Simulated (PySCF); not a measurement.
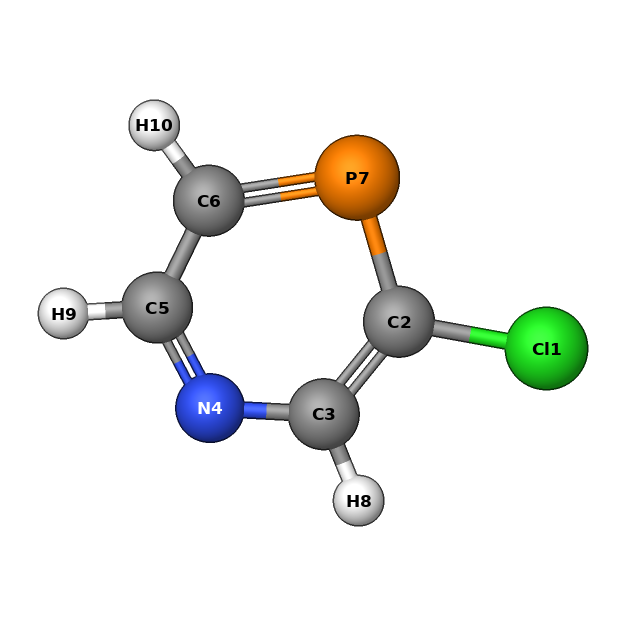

The computed structure is the end point of a GFN2-xTB optimisation. No frequency run is at hand to confirm it as a minimum. Properties computed with B3LYP/pcJ-1 indirect spin-spin coupling, non-relativistic, gas phase (PySCF 2.14.0). Isotopes: 13C, 1H, 15N, 31P.

Give the spin–spin coupling constants of these pairs, with the number of bonds between them: N4/C5, C6/P7, C3/P7, N4/H9, N4/H8, C5/P7, P7/H10, N4/H10, N4/P7, P7/H8, P7/H9.

```json
{"pair": "N4, C5", "bonds apart": "1", "J (Hz)": "−2.1"}
{"pair": "C6, P7", "bonds apart": "1", "J (Hz)": "−71.5"}
{"pair": "C3, P7", "bonds apart": "2", "J (Hz)": "−8.1"}
{"pair": "N4, H9", "bonds apart": "2", "J (Hz)": "−12.8"}
{"pair": "N4, H8", "bonds apart": "2", "J (Hz)": "−12.2"}
{"pair": "C5, P7", "bonds apart": "2", "J (Hz)": "−9.4"}
{"pair": "P7, H10", "bonds apart": "2", "J (Hz)": "44.9"}
{"pair": "N4, H10", "bonds apart": "3", "J (Hz)": "−1.9"}
{"pair": "N4, P7", "bonds apart": "3", "J (Hz)": "−11.3"}
{"pair": "P7, H8", "bonds apart": "3", "J (Hz)": "1.7"}
{"pair": "P7, H9", "bonds apart": "3", "J (Hz)": "6.7"}
```

The geometry is semi-empirical. Around P such bond lengths and angles can be off by a tenth of an ångström or more and by several degrees, and values that hang on the shape move with them.

Timing: the B3LYP/pcJ-1 indirect spin-spin coupling run behind this (10 atoms in its input) needed 44 s of wall time on one thread (processor not recorded).
